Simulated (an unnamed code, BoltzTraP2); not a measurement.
## Band extrema and thermoelectric coefficients of LiScSe2 (invented, CuAu-ordered zincblende type)

How do electrons and holes move in LiScSe2 (invented, CuAu-ordered zincblende type)? Find the band edges, their curvature and the transport coefficients against doping.

Method: DFT PBE, scalar-relativistic, plane waves, PAW, in the unnamed code.

## (1) The structure

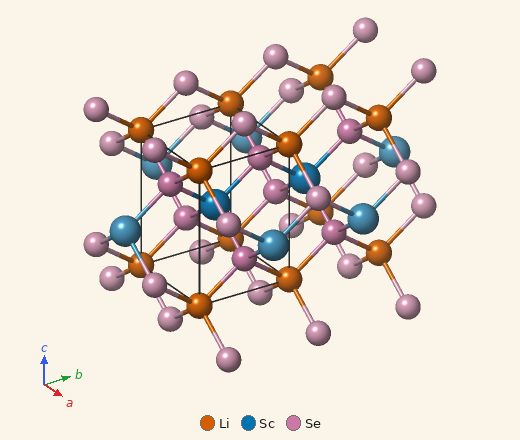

The cell as given, from a free direction (lithium orange, scandium blue, selenium pink). 1×2×1 cells are drawn. Some periodic images of atoms are drawn too.

## (2) A first look on a coarse mesh

A cheap first run: it tells metal from semiconductor and sets the mesh and the occupations of what follows.

input.yaml

```yaml
crystal:
  lattice:
    - [4.4953, 0.0, 0.0]
    - [0.0, 4.4953, 0.0]
    - [0.0, 0.0, 6.35732]
  atoms:
    - { symbol: Li, position: [0.0, 0.0, 0.0] }
    - { symbol: Sc, position: [0.5, 0.5, 0.5] }
    - { symbol: Se, position: [0.0, 0.5, 0.25] }
    - { symbol: Se, position: [0.5, 0.0, 0.75] }
kpoints:
  mp_grid: { grid: [4, 4, 4] }
hamiltonian:
  xc: pbe
scf:
  occupations: { method: gaussian, width: 0.1 }
output:
  forces: true
  stress: true
  eigenvalues: true
```

Launch:

```console
$ dft run input.yaml --threads 2 --pin off --max-ram 5120MiB --backend cpu --events-out ev --progress --plain --runs-dir out
```

Numbers of over 12 decimals in the logs are rounded to 6 here.

Log:

```text
Engine: dft, aarch64-unknown-linux-gnu
Pseudopotentials: kind: paw
Pseudopotential: Li, paw, valence charge 3, recommended cutoff 420 eV (normal), Li.paw
Pseudopotential: Sc, paw, valence charge 11, recommended cutoff 420 eV (normal), Sc.paw
Pseudopotential: Se, paw, valence charge 16, recommended cutoff 420 eV (normal), Se.paw
Functional definition: PBE
  parameter kappa = 0.804
  parameter beta = 0.066725
  exchange = pbe_x(kappa = kappa, mu = beta*pi^2/3)
  correlation = pbe_c(beta = beta)
Crystal: 4 atoms, lattice volume = 128.467 Å³
Basis set: ecut = 420 eV, 2477 PW (Γ), exchange–correlation on 64×64×90 points (8 copies of the dense FFT grid, shifted against one another)
Bands: 28, of which v1, the nominal top of the filled ones, is band 23 counted from 1 (22 counted from 0)
Symmetry: 8 space group operations
Space group: P-4m2 (ITA 115), of the structure as read, at distance tolerance 5.0e-5 Å
k-points: 18 of 64 (time reversal used)
Non-local potential: Li, projectors of the file, l = 0: 3, l = 1: 2, l = 2: 1
Non-local potential: Sc, projectors of the file, l = 0: 3, l = 1: 2, l = 2: 3, l = 3: 1
Non-local potential: Se, projectors of the file, l = 0: 2, l = 1: 2, l = 2: 3, l = 3: 1
PAW form: soft (Blöchl's): semilocal exchange-correlation on the pseudo side does not see the compensation charge
PAW one-centre angular grid: Li, 110 points (default); XC on 64 Gauss nodes
PAW one-centre angular grid: Sc, 590 points (default); XC on 64 Gauss nodes
PAW one-centre angular grid: Se, 590 points (default); XC on 64 Gauss nodes
Initial density: superposition of atomic densities (neutral atoms: chi_scale 0, normalization atom), corrected by the library's trained network
Initial wavefunctions: pseudopotential atomic-orbital guess
Functional: x = pbe(κ = 0.804, μ = 0.219515), c = pbe(β = 0.066725)
SCF iter   1: F=—  HF=-13283.905908 eV  |F-HF|=—  |Δ(HF+E_count)|=         —  Δρ=1.13e-3  dr2=1.99e-3  ethr=1.77e-3  ⟨swp⟩=5.6  Hψ=1803  notcnv=0
preconditioner: auto → Resta (q_TF=auto, 2.299 Å⁻¹)  ε∞=5.4  [insulator: Δε(μ)=2.259 eV  Ē_g=6.274 eV  σ=0.100 eV  W_gap=1.00  n_scr=28 (ndim 8)  ℏωp=13.1 eV  f_vac=0.167  D(μ)=0.00/eV (n_scr^D=0)  ε∞_Penn≈5.4]
SCF iter   2: F=—  HF=-13283.907296 eV  |F-HF|=—  |Δ(HF+E_count)|=   1.39e-3  Δρ=5.91e-4  dr2=6.49e-4  ethr=4.32e-6  ⟨swp⟩=2.0  Hψ=773  notcnv=0
SCF iter   3: F=—  HF=-13283.907794 eV  |F-HF|=—  |Δ(HF+E_count)|=   4.98e-4  Δρ=2.51e-4  dr2=1.36e-4  ethr=1.41e-6  ⟨swp⟩=2.0  Hψ=626  notcnv=0
SCF iter   4: F=—  HF=-13283.907872 eV  |F-HF|=—  |Δ(HF+E_count)|=   7.74e-5  Δρ=1.22e-4  dr2=3.54e-5  ethr=2.96e-7  ⟨swp⟩=2.0  Hψ=610  notcnv=0
SCF iter   5: F=—  HF=-13283.907869 eV  |F-HF|=—  |Δ(HF+E_count)|=   2.64e-6  Δρ=5.01e-5  dr2=6.69e-6  ethr=7.69e-8  ⟨swp⟩=2.0  Hψ=590  notcnv=0
SCF iter   6: F=—  HF=-13283.907876 eV  |F-HF|=—  |Δ(HF+E_count)|=   6.61e-6  Δρ=1.36e-5  dr2=3.69e-7  ethr=1.45e-8  ⟨swp⟩=2.2  Hψ=668  notcnv=0
SCF iter   7: F=-13283.907876 eV  HF=-13283.907876 eV  |F-HF|=1.76e-8  |Δ(HF+E_count)|=   5.72e-7  Δρ=6.50e-6  dr2=7.25e-8  ethr=2.17e-10  ⟨swp⟩=6.9  Hψ=2159  notcnv=0
SCF 1 converged in 7 iterations: F = -13283.907876 eV  dr2 = 7.25e-8
  greatest PAW one-centre occupation: 1.000 electrons in one spin orbital (limit 2), on the Se atom at site 3 (counted from 0), in its partial waves of l = 2
SCF converged after 7 iterations
Free energy (F): -13283.907876 eV
Harris-Foulkes:  -13283.907876 eV  (|F-HF|=1.76e-8)
Internal energy: -13283.907876 eV  (E = F + TS)
E sigma→0 (E₀):  -13283.907876 eV
Fermi energy:    3.565424 eV
--- Per-component energies (eV) ---
  E_band       = -1207.641589
  E_kinetic    = 513.448218
  E_local      = -7203.333163  (includes V_loc(G=0)·N_el)
  E_nonlocal   = -1144.795157
  E_hartree    = 3326.462085
  E_xc         = -321.762401
  E_vxc        = -336.858030  (∫ρ·V_xc dr)
  E_paw        = -4797.923374  (= ΣΔE_a)
  E_vpaw       = 310.961555  (= ΣTr[D̂ρ^β])
  E_aug_tail   = -0.001126  (compensation charges beyond the density's cutoff)
  E_ewald      = -3656.002957
  E_smearing   = -0.000000  (= −TS)
  E_closure    = -0.000000  (closes the sum)
  Σ components = -13283.907876   (vs F -13283.907876, Δ=0.00e0)
--- Forces (eV/Å), atoms counted from 1 ---
  atom   1  Li    -0.00000000     0.00000000     0.00000000
  atom   2  Sc    -0.00000000     0.00000000     0.00000000
  atom   3  Se    -0.00000000     0.00000000     0.80622241
  atom   4  Se     0.00000000    -0.00000000    -0.80622241
  max |Σ_I F_I| component: 3.32e-16 eV/Å
--- Stress (GPa, compression-positive) ---
       -5.815432       0.000000      -0.000000
        0.000000      -5.815432      -0.000000
       -0.000000      -0.000000      -5.516326
  P = ⅓ Tr σ = -5.7157 GPa (-57.157 kbar)
--- Band table (eV; the first three rows and the last of 18) ---
  k-point 0: bands = [... 19 lower, 1.5012, 1.9399, 2.3401, 2.3401, 4.9240, 5.0319, 5.5560, 5.6433, ... 1 higher]
  k-point 1: bands = [... 19 lower, 1.4741, 1.6594, 2.3892, 2.3892, 4.8656, 5.0333, 5.5630, 6.2627, ... 1 higher]
  k-point 2: bands = [... 19 lower, 1.4493, 1.4493, 2.4367, 2.4367, 4.8380, 5.0347, 5.7617, 6.1706, ... 1 higher]
  k-point 17: bands = [... 19 lower, 1.1569, 1.6717, 1.7533, 1.7533, 4.7069, 4.7069, 5.1291, 5.2274, ... 1 higher]
```

Wall time 2.2 s (2 threads of Arm Neoverse V2, shared host); peak memory 0.36 GiB.

A gap read on the k-mesh alone can miss the band edges.

This step gave:

| Property | Result |
| --- | --- |
| free energy | -13283.9079 eV |
| pressure | -5.716 GPa |
| energy per atom | -3320.9770 eV |
| volume per atom | 32.12 Å³ |
| VBM k | 0, 0, -0.5 |
| CBM k | -0.5, -0.5, 0 |
| gap on the ground-state mesh | 2.260 eV |
| direct gap on the ground-state mesh | 2.401 eV |

Force by atom:

| atom | x (eV/Å) | y (eV/Å) | z (eV/Å) | size |
| --- | --- | --- | --- | --- |
| Li1 | 0.000 | 0.000 | 0.000 | 0.000 |
| Sc2 | 0.000 | 0.000 | 0.000 | 0.000 |
| Se3 | 0.000 | 0.000 | 0.806 | 0.806 |
| Se4 | 0.000 | 0.000 | -0.806 | 0.806 |

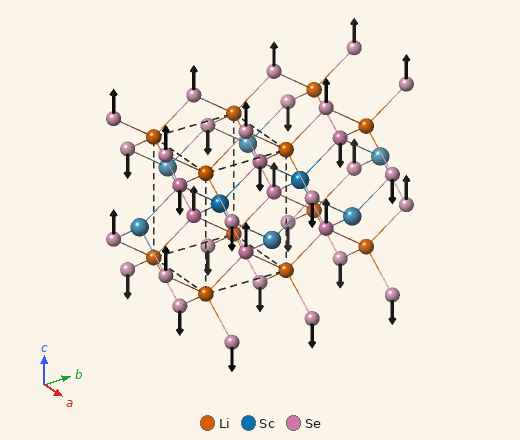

Force as arrows, the longest 0.806 eV/Å. 1×2×1 cells are drawn. Some periodic images of atoms are drawn too.

The cell starts stretched (-5.7 GPa), and the mesh shows a gap of 2.26 eV.

## (3) Rough relaxation

The start is far from rest, so a rough relaxation on the coarse mesh comes first.

input.yaml, as its differences from that of step 2:

```diff
@@ -20 +20,6 @@
   eigenvalues: true
+relax:
+  adjacent_minimum: "off"
+  f_tol: 0.05
+  max_steps: 80
+  cell: { stress_tol: 0.5 }
```

Log:

```text
[...]
Crystal: 4 atoms, lattice volume = 128.467 Å³
Basis set: ecut = 420 eV, 2477 PW (Γ), exchange–correlation on 64×64×90 points (8 copies of the dense FFT grid, shifted against one another)
Bands: 28, of which v1, the nominal top of the filled ones, is band 23 counted from 1 (22 counted from 0)
Symmetry: 8 space group operations
[...]
k-points: 18 of 64 (time reversal used)
[...]
SCF iter   1: F=—  HF=-13283.905908 eV  |F-HF|=—  |Δ(HF+E_count)|=         —  Δρ=1.13e-3  dr2=1.99e-3  ethr=1.77e-3  ⟨swp⟩=5.6  Hψ=1803  notcnv=0
[...]
SCF iter   7: F=-13283.907876 eV  HF=-13283.907876 eV  |F-HF|=1.76e-8  |Δ(HF+E_count)|=   5.72e-7  Δρ=6.50e-6  dr2=7.25e-8  ethr=2.17e-10  ⟨swp⟩=6.9  Hψ=2159  notcnv=0
SCF 1 converged in 7 iterations: F = -13283.907876 eV  dr2 = 7.25e-8
[...]
relax step   1: F+E_penalty+E_count = -13283.90787617 eV  Δ(F+E_penalty+E_count) = +0.000e0 eV  max|allowed force component| = 8.062e-1 eV/Å  Δτ_max = 0.0000 Å  P = -5.716 GPa  Ω = 128.467 Å³  (7 SCF iters, dr2 threshold 1.00e-7 eV, accepted)
Crystal: 4 atoms, lattice volume = 111.085 Å³
Basis set: ecut = 420 eV, 2173 PW (Γ), exchange–correlation on 64×64×90 points (8 copies of the dense FFT grid, shifted against one another)
[...]
iter 1 solved again at ethr=1.48e-3 eV; its pass at ethr=3.10e-3 eV (dr2=6.79e-1 eV) is discarded
[...]
SCF iter   8: F=-13284.242932 eV  HF=-13284.242932 eV  |F-HF|=6.42e-8  |Δ(HF+E_count)|=   2.01e-6  Δρ=4.77e-6  dr2=4.94e-8  ethr=8.70e-10  ⟨swp⟩=5.3  Hψ=1866  notcnv=0
SCF 2 converged in 8 iterations: F = -13284.242932 eV  dr2 = 4.94e-8
relax step   2: F+E_penalty+E_count = -13284.24293238 eV  Δ(F+E_penalty+E_count) = -3.351e-1 eV  max|allowed force component| = 8.700e-1 eV/Å  Δτ_max = 0.1783 Å  P = +0.995 GPa  Ω = 111.085 Å³  energy of the carried Pulay correction = +1.006e-3 eV  (8 SCF iters, dr2 threshold 4.00e-7 eV, accepted)
Crystal: 4 atoms, lattice volume = 105.510 Å³
Basis set: ecut = 420 eV, 2039 PW (Γ), exchange–correlation on 64×64×90 points (8 copies of the dense FFT grid, shifted against one another)
[...]
SCF iter   7: F=-13284.366632 eV  HF=-13284.366631 eV  |F-HF|=3.41e-7  |Δ(HF+E_count)|=   7.68e-6  Δρ=1.27e-5  dr2=2.68e-7  ethr=8.70e-10  ⟨swp⟩=3.3  Hψ=1943  notcnv=0
SCF 3 converged in 7 iterations: F = -13284.366632 eV  dr2 = 2.68e-7
[...]
relax step   3: F+E_penalty+E_count = -13284.36663183 eV  Δ(F+E_penalty+E_count) = -1.237e-1 eV  max|allowed force component| = 1.485e-1 eV/Å  Δτ_max = 0.1999 Å  P = +0.049 GPa  Ω = 105.510 Å³  energy of the carried Pulay correction = +1.387e-3 eV  (7 SCF iters, dr2 threshold 4.00e-7 eV, accepted)
[...]
relax step   4: F+E_penalty+E_count = -13284.37118896 eV  Δ(F+E_penalty+E_count) = -4.557e-3 eV  max|allowed force component| = 1.885e-3 eV/Å  Δτ_max = 0.0344 Å  P = -0.107 GPa  Ω = 107.090 Å³  energy of the carried Pulay correction = +1.276e-3 eV  (6 SCF iters, dr2 threshold 4.00e-7 eV, accepted)
Basis set: ecut = 420 eV, 2083 PW (Γ), exchange–correlation on 60×60×80 points (8 copies of the dense FFT grid, shifted against one another)
[...]
SCF iter   5: F=-13284.369991 eV  HF=-13284.369991 eV  |F-HF|=4.91e-9  |Δ(HF+E_count)|=  1.76e-10  Δρ=1.46e-6  dr2=3.56e-9  ethr=8.70e-12  ⟨swp⟩=2.9  Hψ=1842  notcnv=0
SCF 5 converged in 5 iterations: F = -13284.369991 eV  dr2 = 3.56e-9
relax step   5: F+E_penalty+E_count = -13284.36999086 eV  Δ(F+E_penalty+E_count) = +1.198e-3 eV  max|allowed force component| = 2.168e-3 eV/Å  Δτ_max = 0.0000 Å  P = -0.110 GPa  Ω = 107.090 Å³  stress off target by 1.74e-1 GPa  SCF on the basis re-selected at this cell (its energy is not comparable with the rows above)  (5 SCF iters)
basis re-selected at this cell: Δ(F+E_penalty+E_count) = +1.198e-3 eV, ΔP = -0.003 GPa vs the last step (what re-selecting the basis moved, of the pressure what is left beyond the Pulay correction that the steps carried, after the strain that the cell walked since its last selection, with what the two solves' SCF thresholds leave and, on support functions, any second-order correction that the steps lacked; it is no measure of the basis error at this ecutwfc). The dense FFT grid was sized anew with the basis: this SCF ran on 30×30×40 points, the steps before it on 32×32×45, so part of this shift can come from that change (see relax.cell in the input reference). [rest of the remark cut]
SCF converged after 5 iterations
Free energy (F): -13284.369991 eV
[...]
Internal energy: -13284.369991 eV  (E = F + TS)
E sigma→0 (E₀):  -13284.369991 eV
Fermi energy:    5.086620 eV
[...]
--- Forces (eV/Å), atoms counted from 1 ---
  atom   1  Li    -0.00000000     0.00000000     0.00000000
  atom   2  Sc    -0.00000000     0.00000000     0.00000000
  atom   3  Se     0.00000000     0.00000000    -0.00216815
  atom   4  Se     0.00000000    -0.00000000     0.00216815
  max |Σ_I F_I| component: 9.69e-17 eV/Å
--- Stress (GPa, compression-positive) ---
       -0.173515       0.000000      -0.000000
        0.000000      -0.173515      -0.000000
       -0.000000      -0.000000       0.016572
  P = ⅓ Tr σ = -0.1102 GPa (-1.102 kbar)
--- Band table (eV; the first three rows and the last of 18) ---
  k-point 0: bands = [... 19 lower, 2.8265, 3.2618, 3.7095, 3.7095, 6.8906, 6.9702, 7.3223, 7.6986, ... 1 higher]
  k-point 1: bands = [... 19 lower, 2.7763, 2.9504, 3.7916, 3.7916, 6.7738, 6.9728, 7.4831, 8.5789, ... 1 higher]
  k-point 2: bands = [... 19 lower, 2.7325, 2.7325, 3.8686, 3.8686, 6.7336, 6.9755, 7.8779, 8.4447, ... 1 higher]
  k-point 17: bands = [... 19 lower, 2.3938, 2.9109, 3.0641, 3.0641, 6.4511, 6.4511, 7.1380, 7.1571, ... 1 higher]
--- Relaxed structure (4 steps of the walk, 4 accepted, 1 SCFs on fresh bases) ---
  F+E_penalty+E_count = -13284.36999086 eV   max|allowed force component| = 2.168e-3 eV/Å   (the final SCF, on the basis selected at the relaxed cell)
  cell:  # Å, volume = 107.0896 Å³
    - [4.236237, 0, -1.3919091073736562e-17]
    - [0, 4.236237, 0]
    - [-1.9684585247900455e-17, 0, 5.967421]
  atoms:
    - { symbol: Li, position: [0, 0, 0] }
    - { symbol: Sc, position: [0.5, 0.5, 0.5] }
    - { symbol: Se, position: [0, 0.5, 0.252025] }
    - { symbol: Se, position: [0.5, 0.0, 0.747975] }
```

It took 13 s on 2 threads; peak memory 0.38 GiB.

Step by step:

| step | energy less that of the first step (eV) | largest force component (eV/Å) | pressure (GPa) | volume (Å³) |
| --- | --- | --- | --- | --- |
| 1 | 0.0000 | 0.8062 | -5.72 | 128.47 |
| 2 | -0.3351 | 0.8700 | 0.99 | 111.09 |
| 3 | -0.4588 | 0.1485 | 0.05 | 105.51 |
| 4 | -0.4633 | 0.0019 | -0.11 | 107.09 |
| 5* | -0.4621 | 0.0022 | -0.11 | 107.09 |

Relaxation steps marked * repeat the geometry before them on a plane-wave basis chosen anew for their cell, so energy and pressure can jump there.

Forces are held to the 8 operations that the run works with; a distortion that breaks them can't arise in this run.

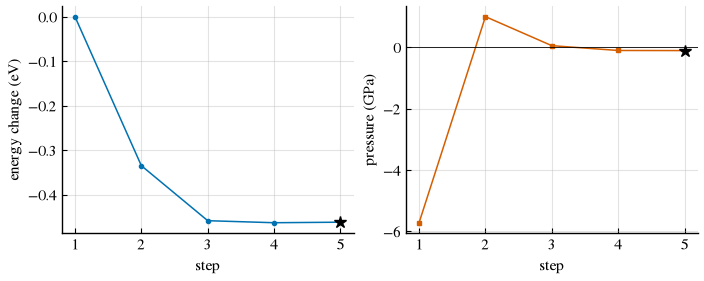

Energy and pressure along the relaxation. Stars mark steps on a basis chosen anew.

| conventional cell, symmetrised | before | after | change |
| --- | --- | --- | --- |
| a (Å) | 4.495 | 4.236 | -5.8 % |
| b (Å) | 4.495 | 4.236 | -5.8 % |
| c (Å) | 6.357 | 5.967 | -6.1 % |
| volume (Å³/atom) | 32.12 | 26.77 | -16.6 % |

The atoms that moved most (Å, as changes of fractional coordinates times the final cell):

| atom | dx | dy | dz | length |
| --- | --- | --- | --- | --- |
| Se4 | 0.000 | 0.000 | -0.012 | 0.012 |
| Se3 | 0.000 | 0.000 | 0.012 | 0.012 |

Final coordinates:

```xyz
4
Lattice="4.2362 0.0000 0.0000 0.0000 4.2362 0.0000 0.0000 0.0000 5.9674" Properties=species:S:1:pos:R:3 pbc="T T T"
Li    0.0000    0.0000    0.0000
Sc    2.1181    2.1181    2.9837
Se    0.0000    2.1181    1.5039
Se    2.1181    0.0000    4.4635
```

This step gave:

| Quantity | Value |
| --- | --- |
| free energy | -13284.3700 eV |
| pressure | -0.1102 GPa |
| energy per atom | -3321.0925 eV |
| volume per atom | 26.77 Å³ |
| gap on the ground-state mesh | 2.436 eV |
| direct gap on the ground-state mesh | 2.865 eV |

The relaxation ends with a largest force component of 0.0022 eV/Å and a pressure of -0.11 GPa.

## (4) Relaxing the structure

Gaps and masses hang on the geometry, which is therefore relaxed at this level first.

input.yaml

```yaml
crystal:
  lattice:
    - [4.2362373734, 0.0, 0.0]
    - [0.0, 4.2362373734, 0.0]
    - [0.0, 0.0, 5.9674212882]
  atoms:
    - { symbol: Li, position: [0.0, 0.0, 0.0] }
    - { symbol: Sc, position: [0.5, 0.5, 0.5] }
    - { symbol: Se, position: [0.0, 0.5, 0.2520251385] }
    - { symbol: Se, position: [0.5, 0.0, 0.7479748615] }
kpoints:
  mp_grid: { grid: [6, 6, 6] }
hamiltonian:
  xc: pbe
scf:
  occupations: { method: gaussian, width: 0.02 }
output:
  forces: true
  stress: true
  eigenvalues: true
relax:
  adjacent_minimum: "off"
  f_tol: 0.005
  max_steps: 80
  cell: { stress_tol: 0.05 }
```

Log:

```text
[...]
Crystal: 4 atoms, lattice volume = 107.090 Å³
Basis set: ecut = 420 eV, 2083 PW (Γ), exchange–correlation on 60×60×80 points (8 copies of the dense FFT grid, shifted against one another)
Bands: 28, of which v1, the nominal top of the filled ones, is band 23 counted from 1 (22 counted from 0)
Symmetry: 8 space group operations
[...]
k-points: 40 of 216 (time reversal used)
[...]
--- Relaxed structure (4 steps of the walk, 4 accepted, 1 SCFs on fresh bases) ---
[...]
cell:  # Å, volume = 106.7296 Å³
    - [4.208182, 0, 0]
    - [0.0, 4.208182, 0.0]
    - [0, 0.0, 6.026929]
  atoms:
    - { symbol: Li, position: [0, 0, 0.0] }
    - { symbol: Sc, position: [0.500000, 0.500000, 0.500000] }
    - { symbol: Se, position: [0, 0.500000, 0.251892] }
    - { symbol: Se, position: [0.500000, 0, 0.748108] }
[key lines of the parts left out:]
SCF converged after 7 iterations
Free energy (F): -13284.373603 eV
Fermi energy:    5.131246 eV
P = ⅓ Tr σ = 0.0329 GPa (0.329 kbar)
```

The job ended after 24 s (2 threads; peak memory 0.42 GiB).

The steps of the relaxation:

| step | energy less that of the first step (eV) | largest force component (eV/Å) | pressure (GPa) | volume (Å³) |
| --- | --- | --- | --- | --- |
| 1 | 0.0000 | 0.0021 | -0.12 | 107.09 |
| 2 | -0.0006 | 0.0029 | 0.03 | 106.66 |
| 3 | -0.0009 | 0.0082 | 0.03 | 106.62 |
| 4 | -0.0010 | 0.0032 | 0.03 | 106.73 |
| 5* | -0.0009 | 0.0033 | 0.03 | 106.73 |

Relaxation steps marked * repeat the geometry before them on a plane-wave basis chosen anew for their cell, so energy and pressure can jump there.

The run keeps the 8 symmetry operations that it works with, so distortions that break them were not tested.

| conventional cell, symmetrised | before | after | change |
| --- | --- | --- | --- |
| a (Å) | 4.236 | 4.208 | -0.7 % |
| b (Å) | 4.236 | 4.208 | -0.7 % |
| c (Å) | 5.967 | 6.027 | +1.0 % |
| volume (Å³/atom) | 26.77 | 26.68 | -0.3 % |

The relaxed structure:

```xyz
4
Lattice="4.2082 0.0000 0.0000 0.0000 4.2082 0.0000 0.0000 0.0000 6.0269" Properties=species:S:1:pos:R:3 pbc="T T T"
Li    0.0000    0.0000    0.0000
Sc    2.1041    2.1041    3.0135
Se    0.0000    2.1041    1.5181
Se    2.1041    0.0000    4.5088
```

Numbers from this step:

* free energy: -13284.3736 eV
* pressure: 0.03288 GPa
* energy per atom: -3321.0934 eV
* volume per atom: 26.68 Å³
* CBM k: 0.3333, -0.5, 0
* gap on the ground-state mesh: 2.410 eV
* direct gap on the ground-state mesh: 2.837 eV

The relaxation ends with a largest force component of 0.0033 eV/Å and a pressure of 0.03 GPa.

## (5) Tight relaxation

The runs that follow take small differences, which need a base closer to rest than an ordinary relaxation gives.

input.yaml, the sections that differ from step 4:

```yaml
crystal:
  lattice:
    - [4.2081819214, 0.0, 0.0]
    - [0.0, 4.2081819214, 0.0]
    - [0.0, 0.0, 6.0269285163]
  atoms:
    - { symbol: Li, position: [0.0, 0.0, 0.0] }
    - { symbol: Sc, position: [0.5, 0.5, 0.5] }
    - { symbol: Se, position: [0.0, 0.5, 0.2518922572] }
    - { symbol: Se, position: [0.5, 0.0, 0.7481077428] }
scf:
  occupations: { method: fixed }
relax:
  adjacent_minimum: "off"
  f_tol: 0.001
  max_steps: 60
  cell: { stress_tol: 0.01 }
# kpoints, hamiltonian, output: as in step 4
```

Log:

```text
[...]
Crystal: 4 atoms, lattice volume = 106.730 Å³
Basis set: ecut = 420 eV, 2073 PW (Γ), exchange–correlation on 60×60×90 points (8 copies of the dense FFT grid, shifted against one another)
Bands: 28, of which v1, the nominal top of the filled ones, is band 23 counted from 1 (22 counted from 0)
Symmetry: 8 space group operations
[...]
k-points: 40 of 216 (time reversal used)
[...]
--- Relaxed structure (3 steps of the walk, 3 accepted, 1 SCFs on fresh bases) ---
[...]
cell:  # Å, volume = 106.8195 Å³
    - [4.209403, 0.0, 0]
    - [0.0, 4.209403, 0.0]
    - [0, 0.0, 6.028506]
  atoms:
    - { symbol: Li, position: [0, 0.0, 0] }
    - { symbol: Sc, position: [0.5, 0.5, 0.5] }
    - { symbol: Se, position: [0, 0.5, 0.251932] }
    - { symbol: Se, position: [0.5, 0.0, 0.748068] }
[key lines of the parts left out:]
SCF converged after 6 iterations
Free energy (F): -13284.373613 eV
Fermi energy:    3.918644 eV
P = ⅓ Tr σ = -0.0006 GPa (-0.006 kbar)
```

Wall time 20 s (2 threads); peak memory 0.41 GiB; 40 s of CPU time.

Little changed from the start: no atom moved by 0.005 Å and no cell edge by 0.1 %.

Numbers from this step:

```yaml
pressure: -5.51e-4 GPa
volume_per_atom: 26.70 Å³
direct_gap_on_the_ground_state_mesh: 2.836 eV
```

(Part 1 of 3 ends here.)

[Launcher and loader lines and one remark on files are left out of these logs.]

[Logs are printed without paths, hosts, clocks, repeated set-up lines and the standing remarks that a program may print on its own settings, such as how far it seeks lower states.]

[Hosts, paths, dates, database ids (printed as entryN), source tags and the programs' standing remarks are cut or masked in the printed files.]
